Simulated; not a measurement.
# Geometry relaxation of MoN2 (part 1 of 3)

- system: MoN2 (P6₃/mmc, 6 atoms in the cell)
- method: DFT r2SCAN, scalar-relativistic, plane waves, PAW, no spin polarisation

The structure was built on a prototype by a generator; it need not be a known phase. Figures and captions count atoms from 1; the log counts them from 0 in places.

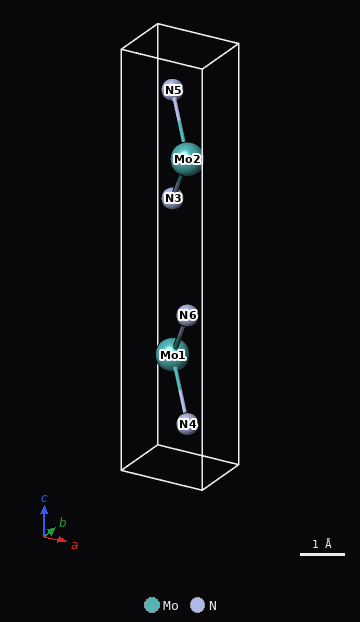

Figure 1. The structure as given in the input (ball-and-stick view of the cell of the calculation, seen slightly off an axis; atoms are numbered from 1 in the order of the input).

## Input file
```yaml
crystal:
  lattice:
    - [2.757, 0.0, 0.0]
    - [-1.3785, 2.38763204, 0.0]
    - [0.0, 0.0, 9.91]
  atoms:
    - { symbol: Mo, position: [0.33333333, 0.66666667, 0.25] }
    - { symbol: Mo, position: [0.66666667, 0.33333333, 0.75] }
    - { symbol: "N", position: [0.33333333, 0.66666667, 0.621] }
    - { symbol: "N", position: [0.66666667, 0.33333333, 0.121] }
    - { symbol: "N", position: [0.33333333, 0.66666667, 0.879] }
    - { symbol: "N", position: [0.66666667, 0.33333333, 0.379] }
basis:
  ecutwfc: 500
kpoints:
  mp_grid: { grid: [9, 9, 2] }
hamiltonian:
  xc: r2scan
scf:
  occupations: { method: gaussian, width: 0.1 }
output:
  forces: true
  stress: true
  eigenvalues: true
relax:
  adjacent_minimum: "off"
  f_tol: 0.05
  max_steps: 60
  cell: { stress_tol: 0.3, p_target: 20.4 }
```

Machine: 2 threads of Arm Neoverse V1, 24 GiB of memory available, shared host.

Launched with:
```bash
dft run input.yaml --threads 2 --pin off --max-ram 5120MiB --backend cpu --events-out ev --progress --plain --runs-dir out
```

## The program's output
```
Engine: dft, aarch64-unknown-linux-gnu
Pseudopotentials: kind: paw
Pseudopotential: Mo, paw, valence charge 14, recommended cutoff 500 eV (meta_gga), Mo.paw
Pseudopotential: N, paw, valence charge 5, recommended cutoff 500 eV (meta_gga), N.paw
Functional definition: r2SCAN
  parameter k0 = 0.174
  parameter k1 = 0.065
  parameter a1 = 4.9479
  exchange = r2scan_x(k0 = k0, k1 = k1, a1 = a1)
  correlation = r2scan_c
Crystal: 6 atoms, lattice volume = 65.235 Å³
Basis set: ecut = 500 eV, 1621 PW (Γ), exchange–correlation on 96×96×300 points (64 copies of the dense FFT grid, shifted against one another)
Bands: 30, of which v1, the nominal top of the filled ones, is band 24 counted from 1 (23 counted from 0)
Symmetry: 24 space group operations
Space group: P63/mmc (ITA 194), of the structure as read, at distance tolerance 4.0e-5 Å
k-points: 24 of 162
Non-local potential: Mo, projectors of the file, l = 0: 3, l = 1: 2, l = 2: 2, l = 3: 1
Non-local potential: N, projectors of the file, l = 0: 2, l = 1: 2, l = 2: 1
PAW form: soft (Blöchl's): semilocal exchange-correlation on the pseudo side does not see the compensation charge
PAW frozen core: Mo, regenerated for the run's functional (the file was generated under x = pbe(κ = 0.804, μ = 0.2195149727645171), c = pbe(β = 0.06672455060314922))
PAW frozen core: N, regenerated for the run's functional (the file was generated under x = pbe(κ = 0.804, μ = 0.2195149727645171), c = pbe(β = 0.06672455060314922))
PAW one-centre angular grid: Mo, 590 points (default); XC on 160 Gauss nodes
PAW one-centre angular grid: N, 302 points (default); XC on 160 Gauss nodes
Initial density: superposition of atomic densities (neutral atoms: chi_scale 0, normalization atom), corrected by the library's trained network
Initial wavefunctions: pseudopotential atomic-orbital guess
Functional: x = r2scan, c = r2scan; τ floored in thin density (d = 2e-4 eV/Å³)
SCF iter   1: F=—  HF=-11469.909099 eV  |F-HF|=—  |Δ(HF+E_count)|=         —  Δρ=1.74e-2  dr2=1.24e-1  dr2_τ=3.04e-1  ethr=1.77e-3  ⟨swp⟩=7.0  Hψ=3203  notcnv=0
preconditioner: auto → LDOS  [metal: Δε(μ)=0.008 eV  Ē_g=9.122 eV  σ=0.100 eV  W_gap=0.05  n_scr=8 (ndim 8)  ℏωp=26.0 eV  f_vac=0.026  D(μ)=8.39/eV (n_scr^D=122)  β→1.0]
SCF iter   2: F=—  HF=-11469.998000 eV  |F-HF|=—  |Δ(HF+E_count)|=   8.89e-2  Δρ=4.63e-3  dr2=1.27e-2  dr2_τ=5.01e-3  ethr=2.58e-4  ⟨swp⟩=2.1  Hψ=1514  notcnv=0  defer=21
SCF iter   3: F=—  HF=-11469.995150 eV  |F-HF|=—  |Δ(HF+E_count)|=   2.85e-3  Δρ=2.46e-3  dr2=5.37e-3  dr2_τ=3.18e-4  ethr=2.64e-5  ⟨swp⟩=2.0  Hψ=1230  notcnv=0  defer=21
SCF iter   4: F=—  HF=-11469.995157 eV  |F-HF|=—  |Δ(HF+E_count)|=   7.11e-6  Δρ=1.14e-3  dr2=9.97e-4  dr2_τ=2.42e-5  ethr=1.12e-5  ⟨swp⟩=1.1  Hψ=722  notcnv=0  defer=21
SCF iter   5: F=—  HF=-11469.995128 eV  |F-HF|=—  |Δ(HF+E_count)|=   2.83e-5  Δρ=2.34e-4  dr2=4.20e-5  dr2_τ=7.78e-7  ethr=2.08e-6  ⟨swp⟩=2.4  Hψ=1050  notcnv=0  defer=21
SCF iter   6: F=—  HF=-11469.995131 eV  |F-HF|=—  |Δ(HF+E_count)|=   3.03e-6  Δρ=4.33e-5  dr2=1.82e-6  dr2_τ=6.49e-8  ethr=8.74e-8  ⟨swp⟩=2.6  Hψ=1132  notcnv=0  defer=21
SCF iter   7: F=-11469.995132 eV  HF=-11469.995132 eV  |F-HF|=4.34e-8  |Δ(HF+E_count)|=   7.20e-7  Δρ=8.78e-6  dr2=3.21e-8  dr2_τ=3.33e-9  ethr=2.08e-10  ⟨swp⟩=7.1  Hψ=3887  notcnv=0
SCF 1 converged in 7 iterations: F = -11469.995132 eV  dr2 = 3.21e-8
  greatest PAW one-centre occupation: 0.997 electrons in one spin orbital (limit 2), on the Mo atom at site 1 (counted from 0), in its partial waves of l = 0
relax step   1: F+E_penalty+E_count = -11469.99513212 eV  Δ(F+E_penalty+E_count) = +0.000e0 eV  max|allowed force component| = 1.968e0 eV/Å  Δτ_max = 0.0000 Å  P = +14.080 GPa  Ω = 65.235 Å³  (7 SCF iters, dr2 threshold 1.00e-7 eV, accepted)
Crystal: 6 atoms, lattice volume = 65.539 Å³
Basis set: ecut = 500 eV, 1631 PW (Γ), exchange–correlation on 96×96×300 points (64 copies of the dense FFT grid, shifted against one another)
Initial density: handed on by an earlier stage of this run
Initial wavefunctions: those handed on with the density
iter 1 solved again at ethr=1.02e-3 eV; its pass at ethr=3.10e-3 eV (dr2=4.87e-1 eV) is discarded
SCF iter   1: F=—  HF=-11471.151095 eV  |F-HF|=—  |Δ(HF+E_count)|=         —  Δρ=2.21e-2  dr2=4.86e-1  dr2_τ=2.52e-1  ethr=1.02e-3  ⟨swp⟩=1.1  Hψ=4799  notcnv=0
preconditioner: auto → LDOS  [metal: Δε(μ)=0.030 eV  Ē_g=9.364 eV  σ=0.100 eV  W_gap=0.17  n_scr=12 (ndim 8)  ℏωp=25.9 eV  f_vac=0.023  D(μ)=6.95/eV (n_scr^D=78)  β→1.0]
SCF iter   2: F=—  HF=-11471.237629 eV  |F-HF|=—  |Δ(HF+E_count)|=   8.65e-2  Δρ=4.74e-3  dr2=6.63e-3  dr2_τ=2.42e-2  ethr=1.01e-3  ⟨swp⟩=2.0  Hψ=1122  notcnv=0
SCF iter   3: F=—  HF=-11471.241888 eV  |F-HF|=—  |Δ(HF+E_count)|=   4.26e-3  Δρ=2.36e-3  dr2=4.23e-3  dr2_τ=2.20e-4  ethr=1.38e-5  ⟨swp⟩=2.1  Hψ=1160  notcnv=0
SCF iter   4: F=—  HF=-11471.241599 eV  |F-HF|=—  |Δ(HF+E_count)|=   2.89e-4  Δρ=9.72e-4  dr2=9.10e-4  dr2_τ=1.00e-5  ethr=8.81e-6  ⟨swp⟩=2.1  Hψ=1062  notcnv=0
SCF iter   5: F=—  HF=-11471.241514 eV  |F-HF|=—  |Δ(HF+E_count)|=   8.45e-5  Δρ=3.39e-4  dr2=1.12e-4  dr2_τ=1.70e-6  ethr=1.90e-6  ⟨swp⟩=1.1  Hψ=729  notcnv=0
SCF iter   6: F=—  HF=-11471.241507 eV  |F-HF|=—  |Δ(HF+E_count)|=   7.23e-6  Δρ=5.82e-5  dr2=3.49e-6  dr2_τ=6.14e-8  ethr=2.33e-7  ⟨swp⟩=2.2  Hψ=988  notcnv=0
SCF iter   7: F=-11471.241507 eV  HF=-11471.241507 eV  |F-HF|=2.54e-8  |Δ(HF+E_count)|=   9.21e-8  Δρ=1.07e-5  dr2=5.58e-8  dr2_τ=1.46e-8  ethr=1.25e-9  ⟨swp⟩=7.2  Hψ=3256  notcnv=0
SCF 2 converged in 7 iterations: F = -11471.241507 eV  dr2 = 5.58e-8
relax step   2: F+E_penalty+E_count = -11471.24150681 eV  Δ(F+E_penalty+E_count) = -1.246e0 eV  max|allowed force component| = 5.831e-1 eV/Å  Δτ_max = 0.0350 Å  P = +14.237 GPa  Ω = 65.539 Å³  energy of the carried Pulay correction = -1.546e-4 eV  (7 SCF iters, dr2 threshold 6.00e-7 eV, accepted)
Crystal: 6 atoms, lattice volume = 63.421 Å³
Basis set: ecut = 500 eV, 1605 PW (Γ), exchange–correlation on 96×96×300 points (64 copies of the dense FFT grid, shifted against one another)
iter 1 solved again at ethr=1.96e-4 eV; its pass at ethr=3.10e-3 eV (dr2=9.40e-2 eV) is discarded
SCF iter   1: F=—  HF=-11471.481772 eV  |F-HF|=—  |Δ(HF+E_count)|=         —  Δρ=1.10e-2  dr2=9.42e-2  dr2_τ=1.54e-1  ethr=1.96e-4  ⟨swp⟩=1.0  Hψ=4794  notcnv=0
preconditioner: auto → LDOS  [metal: Δε(μ)=0.061 eV  Ē_g=9.551 eV  σ=0.100 eV  W_gap=0.33  n_scr=12 (ndim 8)  ℏωp=26.4 eV  f_vac=0.013  D(μ)=3.52/eV (n_scr^D=38)  β→1.0]
SCF iter   2: F=—  HF=-11471.604252 eV  |F-HF|=—  |Δ(HF+E_count)|=   1.22e-1  Δρ=4.03e-3  dr2=7.16e-3  dr2_τ=5.86e-3  ethr=1.96e-4  ⟨swp⟩=2.0  Hψ=1336  notcnv=0
SCF iter   3: F=—  HF=-11471.604645 eV  |F-HF|=—  |Δ(HF+E_count)|=   3.94e-4  Δρ=1.67e-3  dr2=2.42e-3  dr2_τ=1.47e-4  ethr=1.49e-5  ⟨swp⟩=2.0  Hψ=1085  notcnv=0
SCF iter   4: F=—  HF=-11471.604469 eV  |F-HF|=—  |Δ(HF+E_count)|=   1.77e-4  Δρ=4.62e-4  dr2=1.11e-4  dr2_τ=4.37e-5  ethr=5.04e-6  ⟨swp⟩=2.1  Hψ=988  notcnv=0
SCF iter   5: F=—  HF=-11471.604434 eV  |F-HF|=—  |Δ(HF+E_count)|=   3.43e-5  Δρ=1.17e-4  dr2=6.25e-6  dr2_τ=4.54e-7  ethr=2.32e-7  ⟨swp⟩=2.0  Hψ=1046  notcnv=0
SCF iter   6: F=-11471.604435 eV  HF=-11471.604435 eV  |F-HF|=1.89e-9  |Δ(HF+E_count)|=   2.68e-7  Δρ=2.74e-5  dr2=3.09e-7  dr2_τ=4.71e-8  ethr=1.25e-9  ⟨swp⟩=7.5  Hψ=3521  notcnv=0
the search or the solves at the SCF's close seem to have found levels that the self-consistency loop had missed (the run counts 1). By its estimate they hold under 1e-12 electrons; where the run keeps them, the occupations were computed again with them
SCF 3 converged in 6 iterations: F = -11471.604435 eV  dr2 = 3.09e-7
relax step   3: F+E_penalty+E_count = -11471.60443454 eV  Δ(F+E_penalty+E_count) = -3.629e-1 eV  max|allowed force component| = 3.467e-1 eV/Å  Δτ_max = 0.0108 Å  P = +19.474 GPa  Ω = 63.421 Å³  energy of the carried Pulay correction = +9.371e-4 eV  (6 SCF iters, dr2 threshold 6.00e-7 eV, accepted)
Crystal: 6 atoms, lattice volume = 61.528 Å³
Basis set: ecut = 500 eV, 1543 PW (Γ), exchange–correlation on 96×96×300 points (64 copies of the dense FFT grid, shifted against one another)
iter 1 solved again at ethr=2.46e-4 eV; its pass at ethr=3.10e-3 eV (dr2=1.18e-1 eV) is discarded
SCF iter   1: F=—  HF=-11471.824070 eV  |F-HF|=—  |Δ(HF+E_count)|=         —  Δρ=1.13e-2  dr2=1.18e-1  dr2_τ=3.07e-1  ethr=2.46e-4  ⟨swp⟩=1.0  Hψ=4695  notcnv=0
preconditioner: auto → Kerker (q_TF=auto, 2.618 Å⁻¹)  [metal: Δε(μ)=0.030 eV  Ē_g=9.565 eV  σ=0.100 eV  W_gap=0.17  n_scr=24 (ndim 8)  ℏωp=26.8 eV  f_vac=0.006  D(μ)=3.99/eV (n_scr^D=50)]
SCF iter   2: F=—  HF=-11471.934390 eV  |F-HF|=—  |Δ(HF+E_count)|=   1.10e-1  Δρ=5.09e-3  dr2=1.12e-2  dr2_τ=4.69e-3  ethr=2.46e-4  ⟨swp⟩=2.0  Hψ=1340  notcnv=0
SCF iter   3: F=—  HF=-11471.934586 eV  |F-HF|=—  |Δ(HF+E_count)|=   1.96e-4  Δρ=2.56e-3  dr2=4.67e-3  dr2_τ=3.68e-4  ethr=2.34e-5  ⟨swp⟩=2.3  Hψ=1084  notcnv=0
SCF iter   4: F=—  HF=-11471.934408 eV  |F-HF|=—  |Δ(HF+E_count)|=   1.78e-4  Δρ=7.94e-4  dr2=2.28e-4  dr2_τ=2.65e-5  ethr=9.73e-6  ⟨swp⟩=2.0  Hψ=1023  notcnv=0
SCF iter   5: F=—  HF=-11471.934452 eV  |F-HF|=—  |Δ(HF+E_count)|=   4.32e-5  Δρ=3.28e-4  dr2=1.31e-4  dr2_τ=9.09e-6  ethr=4.74e-7  ⟨swp⟩=2.0  Hψ=1092  notcnv=0
SCF iter   6: F=—  HF=-11471.934442 eV  |F-HF|=—  |Δ(HF+E_count)|=   9.85e-6  Δρ=1.26e-4  dr2=1.93e-5  dr2_τ=2.12e-7  ethr=2.74e-7  ⟨swp⟩=1.6  Hψ=765  notcnv=0
SCF iter   7: F=—  HF=-11471.934441 eV  |F-HF|=—  |Δ(HF+E_count)|=   1.16e-6  Δρ=2.98e-5  dr2=1.13e-6  dr2_τ=1.43e-8  ethr=4.02e-8  ⟨swp⟩=2.2  Hψ=911  notcnv=0
SCF iter   8: F=-11471.934441 eV  HF=-11471.934441 eV  |F-HF|=3.27e-11  |Δ(HF+E_count)|=   3.00e-9  Δρ=6.35e-6  dr2=2.14e-8  dr2_τ=2.42e-9  ethr=1.25e-9  ⟨swp⟩=6.3  Hψ=2946  notcnv=0
SCF 4 converged in 8 iterations: F = -11471.934441 eV  dr2 = 2.14e-8
relax step   4: F+E_penalty+E_count = -11471.93444056 eV  Δ(F+E_penalty+E_count) = -3.300e-1 eV  max|allowed force component| = 2.686e-1 eV/Å  Δτ_max = 0.0500 Å  P = +16.931 GPa  Ω = 61.528 Å³  energy of the carried Pulay correction = +1.944e-3 eV  (8 SCF iters, dr2 threshold 6.00e-7 eV, accepted)
Crystal: 6 atoms, lattice volume = 58.984 Å³
Basis set: ecut = 500 eV, 1517 PW (Γ), exchange–correlation on 96×96×300 points (64 copies of the dense FFT grid, shifted against one another)
iter 1 solved again at ethr=2.61e-4 eV; its pass at ethr=3.10e-3 eV (dr2=1.25e-1 eV) is discarded
SCF iter   1: F=—  HF=-11471.882975 eV  |F-HF|=—  |Δ(HF+E_count)|=         —  Δρ=1.22e-2  dr2=1.25e-1  dr2_τ=3.03e-1  ethr=2.61e-4  ⟨swp⟩=1.0  Hψ=4712  notcnv=0
preconditioner: auto → Kerker (q_TF=auto, 2.636 Å⁻¹)  [metal: Δε(μ)=0.063 eV  Ē_g=9.739 eV  σ=0.100 eV  W_gap=0.32  n_scr=24 (ndim 8)  ℏωp=27.4 eV  f_vac=0.003  D(μ)=1.79/eV (n_scr^D=4)]
SCF iter   2: F=—  HF=-11472.052157 eV  |F-HF|=—  |Δ(HF+E_count)|=   1.69e-1  Δρ=5.09e-3  dr2=1.43e-2  dr2_τ=3.84e-3  ethr=2.61e-4  ⟨swp⟩=2.0  Hψ=1336  notcnv=0
SCF iter   3: F=—  HF=-11472.051839 eV  |F-HF|=—  |Δ(HF+E_count)|=   3.18e-4  Δρ=2.24e-3  dr2=3.27e-3  dr2_τ=2.57e-4  ethr=2.98e-5  ⟨swp⟩=2.1  Hψ=1038  notcnv=0
SCF iter   4: F=—  HF=-11472.051757 eV  |F-HF|=—  |Δ(HF+E_count)|=   8.13e-5  Δρ=6.00e-4  dr2=1.68e-4  dr2_τ=8.38e-6  ethr=6.82e-6  ⟨swp⟩=2.2  Hψ=1088  notcnv=0
SCF iter   5: F=—  HF=-11472.051795 eV  |F-HF|=—  |Δ(HF+E_count)|=   3.78e-5  Δρ=1.18e-4  dr2=7.02e-6  dr2_τ=1.14e-6  ethr=3.51e-7  ⟨swp⟩=2.4  Hψ=1205  notcnv=0
SCF iter   6: F=—  HF=-11472.051799 eV  |F-HF|=—  |Δ(HF+E_count)|=   3.88e-6  Δρ=3.93e-5  dr2=9.00e-7  dr2_τ=9.19e-8  ethr=1.46e-8  ⟨swp⟩=2.4  Hψ=1216  notcnv=0
SCF iter   7: F=-11472.051800 eV  HF=-11472.051800 eV  |F-HF|=8.38e-9  |Δ(HF+E_count)|=   4.52e-7  Δρ=7.45e-6  dr2=3.32e-8  dr2_τ=3.70e-9  ethr=1.25e-9  ⟨swp⟩=5.5  Hψ=2850  notcnv=0
SCF 5 converged in 7 iterations: F = -11472.051800 eV  dr2 = 3.32e-8
relax step   5: F+E_penalty+E_count = -11472.05179953 eV  Δ(F+E_penalty+E_count) = -1.174e-1 eV  max|allowed force component| = 6.402e-1 eV/Å  Δτ_max = 0.0462 Å  P = +20.573 GPa  Ω = 58.984 Å³  energy of the carried Pulay correction = +3.346e-3 eV  (7 SCF iters, dr2 threshold 6.00e-7 eV, accepted)
Crystal: 6 atoms, lattice volume = 56.793 Å³
Basis set: ecut = 500 eV, 1467 PW (Γ), exchange–correlation on 96×96×300 points (64 copies of the dense FFT grid, shifted against one another)
iter 1 solved again at ethr=3.02e-4 eV; its pass at ethr=3.10e-3 eV (dr2=1.45e-1 eV) is discarded
```

Time and hardware: the r2SCAN cell relaxation behind this (6 atoms in its input) took 43 s (wall time) on 2 threads of Arm Neoverse V1. The machine was shared with other jobs. The program was a development build.
